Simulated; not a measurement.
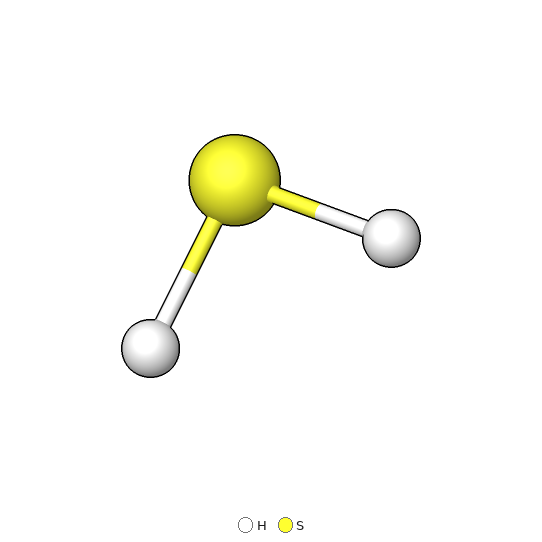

Harmonic vibrations computed with RKS PBE0-D4/def2-TZVP at a stationary point of the same level.

How many imaginary frequencies does it have?

Answer. A minimum: no imaginary frequency, and the lowest mode lies at 1209 cm⁻¹.

List the wavenumbers.

Answer. 3 modes: 1209, 2724, 2740 cm⁻¹.

The PBE0-D4/def2-TZVP vibrational analysis behind this (3 atoms in its input) took 1.4 s of wall time on 2 threads of Intel Xeon Platinum 8375C. The host was shared, so the time is rough. The program was a development build.
